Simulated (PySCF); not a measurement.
C3H4AlF3N2

Input

```
{"job": {"kind": "inter", "xc": "PBE0", "basis": "def2-SVPD", "disp": "d3bj", "pairs": false}, "charge": 0, "multiplicity": 1, "parts": [{"atoms": "0-3", "charge": 0, "multiplicity": 1}, {"atoms": "4-12", "charge": 0, "multiplicity": 1}]}
F      0.057331    -0.968475     0.059824
Al     0.076672     0.683964    -0.078768
F      0.429707     1.610349     1.231157
F      0.615077     1.139337    -1.580029
C     -3.997534     1.147519    -0.848499
C     -2.931079     1.504411    -0.025743
N     -1.830307     0.904239    -0.446137
N     -2.157734     0.177776    -1.506521
C     -3.456083     0.292492    -1.789362
H     -5.015878     1.465964    -0.769377
H     -2.908958     2.149729     0.829285
H     -1.430708    -0.355204    -1.965308
H     -3.916218    -0.217983    -2.611391
```

Command:

```sh
OMP_NUM_THREADS=1 python cluster_run.py task.json out
```

Geometry: GFN2-xTB.

These are results of PBE0-D3(BJ)/def2-SVPD, SCF density, gas phase in PySCF, not measurements.

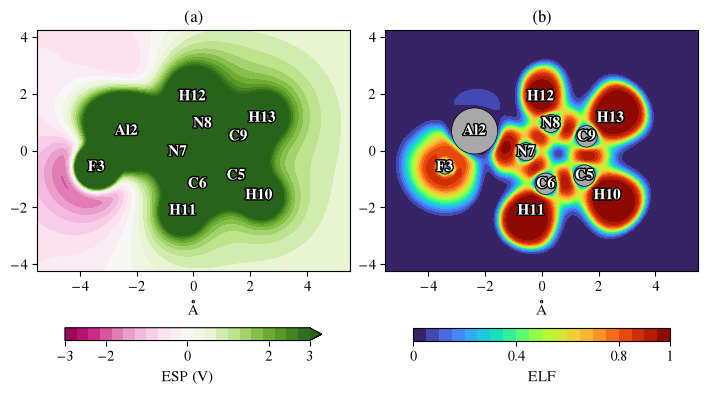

Figure 1. (a) electrostatic potential; (b) electron localisation function on the plane of atoms Al2, N7 and C6. Grey discs cover the atomic cores in the ELF map.

Q: What do the fields say about this system?

A: Atoms in the plane: Al, F, C, N and H. C–N (1.32 Å): the ELF peaks at about 0.90 between the atoms; a covalent bond. N–N (1.33 Å): the ELF peaks at about 0.90 between the atoms, as expected for localised, covalent bonding. C–C (1.38 Å): the ELF peaks at about 0.95 between the atoms, as expected for localised, covalent bonding. Al–F (1.64 Å): the ELF peaks at about 0.85 in the valence shell of F, 0.5 Å from its nucleus, and is about 0.30 at the midpoint. Al–N (1.95 Å): the ELF peaks at about 0.95 in the valence shell of N, 0.7 Å from its nucleus, and is about 0.75 at the midpoint. The ELF also peaks beside F3, away from the bonds: lone-pair regions. In this plane, outside the dense part of the molecule, the potential is most negative (−1.9 V) near F3.

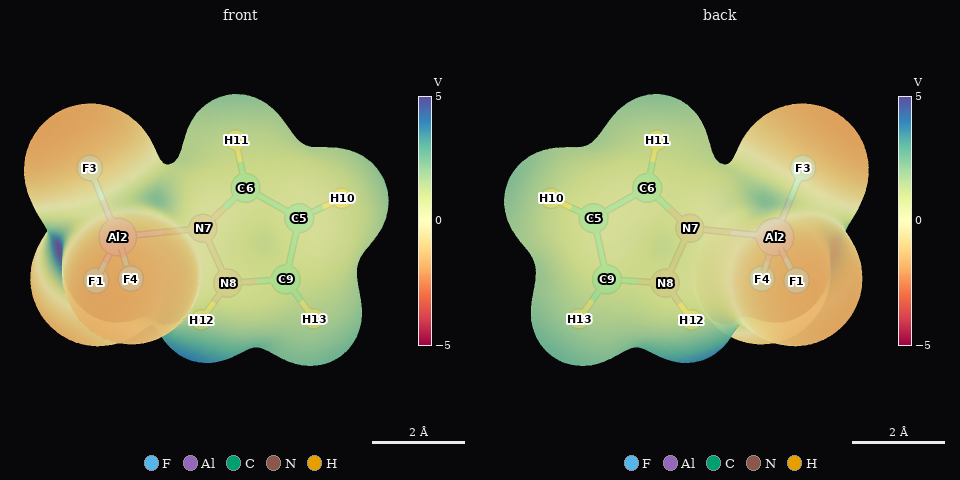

Figure 2. The molecular electrostatic potential painted on the density surface at 0.004 e/bohr³, seen from the front and from behind; red is negative and blue positive.

Q: Describe the electrostatic potential map.

A: The most negative region (about −1.8 V) lies over F1, F3 and F4, the most positive (about +4.1 V) over Al2.

Q: What dipole moment does the calculation give?

A: Its dipole moment is 7.06 D.

Run time: the PySCF run behind this (13 atoms in its input) took 61 s of wall time on one thread of Arm Neoverse V2, with a peak memory of 0.68 GiB. The host was shared with other jobs, which can slow a run.
